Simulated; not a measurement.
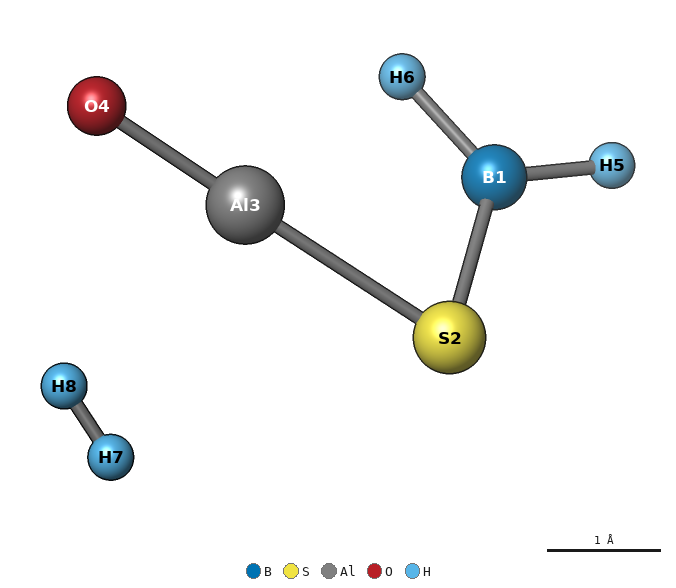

Numbered structure. The computed structure is the end point of a PBE0-D4/def2-TZVP optimisation. No frequency run is at hand to confirm it as a minimum.

Give these bond angles: S2–B1–H5, S2–B1–H6, H5–B1–H6, B1–S2–Al3, S2–Al3–O4.

```
    angle  degrees
 S2–B1–H5    122.0
 S2–B1–H6    119.4
 H5–B1–H6    118.6
B1–S2–Al3     78.5
S2–Al3–O4    178.0
```

Run time: the PBE0-D4/def2-TZVP run behind this (8 atoms in its input) took 43 s of wall time on 2 threads of Arm Neoverse V1. The host was shared, so the time is rough. The program was a development build.
